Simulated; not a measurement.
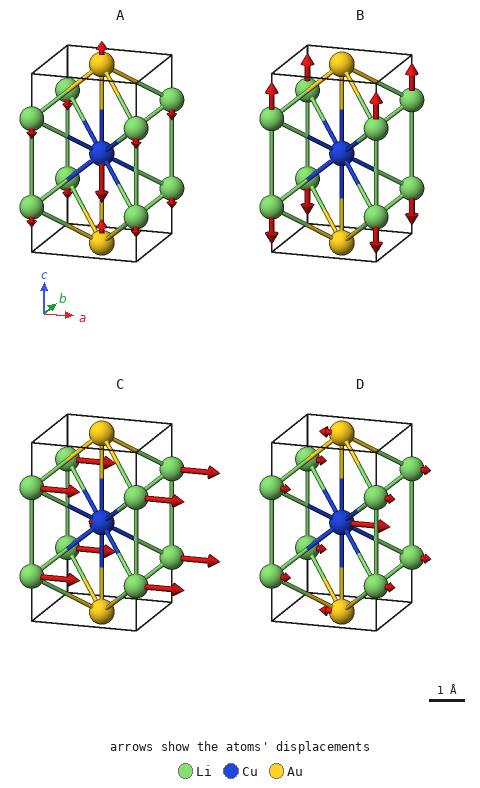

Four optical modes of solid Li$_{2}$CuAu (a generated structure) at the zone centre, in no order (one member of each degenerate set). The red arrows give the relative displacements of the atoms. The picture is a ball-and-stick view of the cell of the calculation, seen slightly off an axis.

Method: DFT PBE, scalar-relativistic, plane waves, PAW. Settings: plane-wave cutoff 420 eV; k-point mesh 14 × 14 × 8; occupations fermi dirac; smearing width 0.15 eV; no spin polarisation.

The frequencies depend somewhat on the k-mesh and the smearing.

**Rank the modes by frequency, softest first.**

D (106 cm⁻¹), A (147 cm⁻¹), C (340 cm⁻¹), B (446 cm⁻¹). D, E_u: The Cu and Li sublattices move against the Au sublattice, along a; the kinetic energy is shared as Cu 73 %, Au 26 %, Li 1 %. A, A₂u: The Cu and Li sublattices move against the Au sublattice, along c; the kinetic energy is shared as Cu 73 %, Au 26 %, Li 1 %. C, E_u: The Au atoms hardly move; the Li sublattice moves against the Cu sublattice, along a; the kinetic energy is shared as Li 94 %, Cu 4 %, Au 2 %. B, A₁g: The Cu and Au atoms stay at rest; all motion is along c; atoms of one kind move against one another, with no net shift of their sublattice. The crystal is metallic in this run.

Time and hardware: the PBE phonon run behind this took 5.5 min (wall time) on one thread (processor not recorded). The program was a development build.
